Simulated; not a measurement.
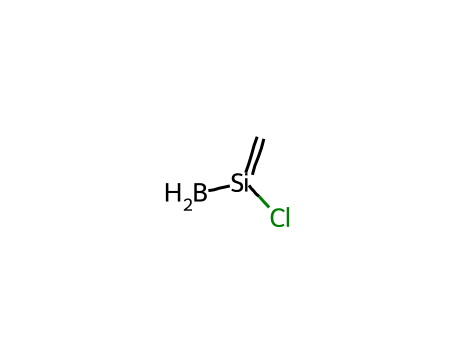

The drawing above gives the connectivity. The computed structure is the end point of a PBE0-D4/def2-TZVP optimisation. No frequency run is at hand to confirm it as a minimum.

What does the molecule look like in three dimensions?

The molecule is CH4BClSi. As SMILES it reads `B[Si](=C)Cl`. It has no ring. Among its groups: B–H bond. The point group is Cs. All atoms lie on one plane. Coordination: 1 B trigonal planar; 1 Si trigonal planar; 1 C trigonal planar.

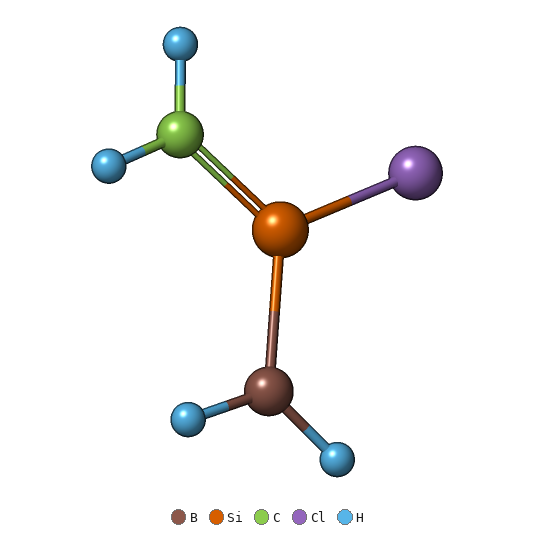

Time and hardware: the PBE0-D4/def2-TZVP relaxation behind this (8 atoms in its input) took 38 s of wall time on 2 threads of Arm Neoverse V2. The host was shared, and the program was a development build.
